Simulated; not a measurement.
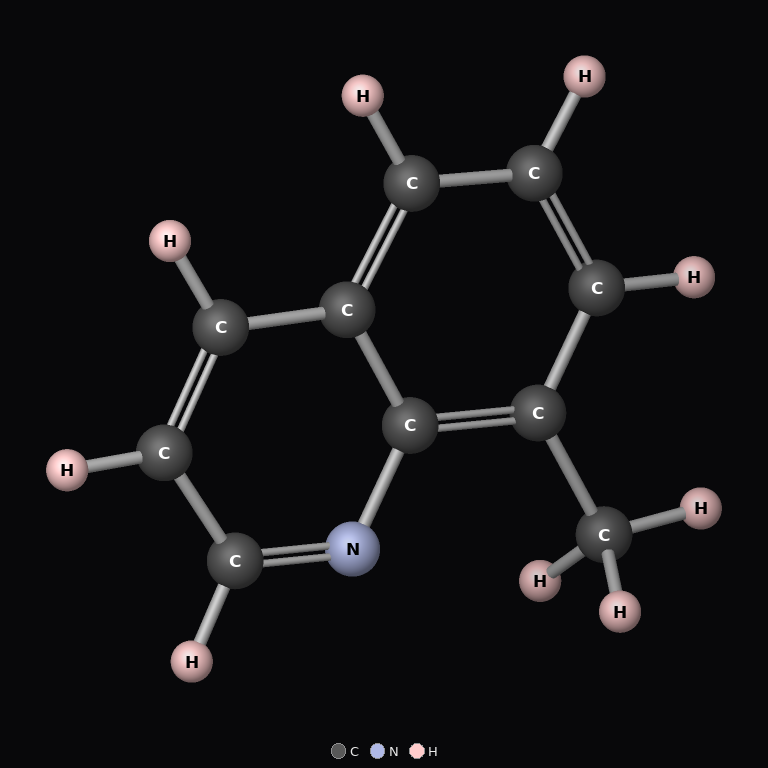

The structure as it stands in the input.

The calculation was set up as follows.

```yaml
crystal:
  periodic: [false, false, false]
  atoms:
    - {symbol: C, position_ang: [1.510791, -2.031613, -0.864012]}
    - {symbol: C, position_ang: [0.276493, -1.271845, -0.507831]}
    - {symbol: C, position_ang: [-0.976075, -1.810977, -0.655499]}
    - {symbol: C, position_ang: [-2.140585, -1.094547, -0.319732]}
    - {symbol: C, position_ang: [-2.052955, 0.176778, 0.169936]}
    - {symbol: C, position_ang: [-0.787584, 0.776250, 0.340489]}
    - {symbol: C, position_ang: [-0.625106, 2.082740, 0.840187]}
    - {symbol: C, position_ang: [0.631664, 2.598446, 0.978499]}
    - {symbol: C, position_ang: [1.729488, 1.796792, 0.612817]}
    - {symbol: N, position_ang: [1.624633, 0.580383, 0.145376]}
    - {symbol: C, position_ang: [0.386505, 0.051962, 0.001153]}
    - {symbol: H, position_ang: [2.169799, -2.133364, 0.001100]}
    - {symbol: H, position_ang: [2.088614, -1.502750, -1.625277]}
    - {symbol: H, position_ang: [1.259095, -3.025275, -1.236787]}
    - {symbol: H, position_ang: [-1.072258, -2.820020, -1.042885]}
    - {symbol: H, position_ang: [-3.109515, -1.561879, -0.453471]}
    - {symbol: H, position_ang: [-2.943549, 0.738096, 0.432040]}
    - {symbol: H, position_ang: [-1.502984, 2.661831, 1.108411]}
    - {symbol: H, position_ang: [0.794853, 3.599279, 1.359491]}
    - {symbol: H, position_ang: [2.738678, 2.189722, 0.715963]}
basis:
  gaussian: {orbitals: def2-SVP}
hamiltonian: {xc: {name: PBE}}
md: {timestep: 0.5 fs, n_steps: 20, ensemble: nve, temperature: 500, initial_velocities: maxwell_boltzmann, seed: 830}
```

It was started with:

```sh
dft run in.yaml --threads 4 --pin off --events-out ev --progress --plain --max-ram 46080MiB --backend cuda --devices 0, --max-vram 37GiB
```

Output (its end):

```
mean field -11982.49636303 eV, -440.3486193137 hartree, gradient 2.1e-5 eV, S^2 0.000000; 1 other end points of the search recorded, 0 dependent functions left out
the calculation of the forces begins
reference -11982.49640390 eV, -440.3486208156 hartree; 38, 38 occupied and 161, 161 virtual orbitals, 2274 factors
md step    20: t =    10.00 fs  T =   282.9 K  F+E_penalty+E_count = -11982.49636303 eV  E_kin = 0.658152 eV  conserved = -11981.83821126 eV  (56 SCF iters)
Total energy: -11982.49640390 eV, -440.3486208156 hartree
Atom 0 at     1.518583    -1.966090    -0.820056 Å, force    -0.293297    -1.776148    -1.638615 eV/Å
Atom 1 at     0.273045    -1.261332    -0.530065 Å, force    -0.694235    -0.147850     0.669844 eV/Å
Atom 2 at    -1.001139    -1.836089    -0.684827 Å, force     0.704865     0.508472     0.365219 eV/Å
Atom 3 at    -2.123373    -1.112566    -0.279245 Å, force    -1.622876    -0.151589    -0.770195 eV/Å
Atom 4 at    -2.054422     0.186784     0.138466 Å, force    -0.660054     0.321978     0.943585 eV/Å
Atom 5 at    -0.809003     0.760332     0.341922 Å, force     0.718422     1.585240    -0.124753 eV/Å
Atom 6 at    -0.657685     2.099571     0.825625 Å, force     1.271797    -0.340786     0.699054 eV/Å
Atom 7 at     0.623597     2.616612     0.961592 Å, force     0.073455    -1.091680     0.104028 eV/Å
Atom 8 at     1.758492     1.802103     0.572580 Å, force    -0.210917    -0.093495     0.345221 eV/Å
Atom 9 at     1.676938     0.540744     0.156693 Å, force    -1.375769     0.717280     0.037601 eV/Å
Atom 10 at     0.372030     0.031115     0.020103 Å, force     1.329219     0.819471    -0.130866 eV/Å
Atom 11 at     2.162872    -2.269174    -0.005407 Å, force     0.242697     0.002396     0.970628 eV/Å
Atom 12 at     2.171854    -1.504567    -1.553770 Å, force     0.367947     0.780644    -0.371992 eV/Å
Atom 13 at     1.165043    -2.876868    -1.331891 Å, force     0.392279    -0.608011    -0.018681 eV/Å
Atom 14 at    -1.174394    -2.828187    -1.086679 Å, force     0.298513    -0.589313    -0.239612 eV/Å
Atom 15 at    -3.145479    -1.492157    -0.423312 Å, force     0.047849    -0.490799    -0.002072 eV/Å
Atom 16 at    -2.932880     0.778751     0.444377 Å, force    -0.141554    -0.183165    -0.212289 eV/Å
Atom 17 at    -1.449605     2.640994     1.344627 Å, force    -0.675337     0.105580    -0.297928 eV/Å
Atom 18 at     0.738630     3.489900     1.604552 Å, force     0.370206     0.630069    -0.281023 eV/Å
Atom 19 at     2.785574     2.204233     0.703549 Å, force    -0.143210     0.001707    -0.047154 eV/Å
Dipole moment:    -0.264699     0.120278     0.113255 e Å
```

Self-consistency was reached.

The run behind this (20 atoms in its input) took 1.7 min of wall time on one NVIDIA H100 GPU, with 4 threads of AMD EPYC 7R13. The host and GPU were shared, so the time is rough. The program was a development build.
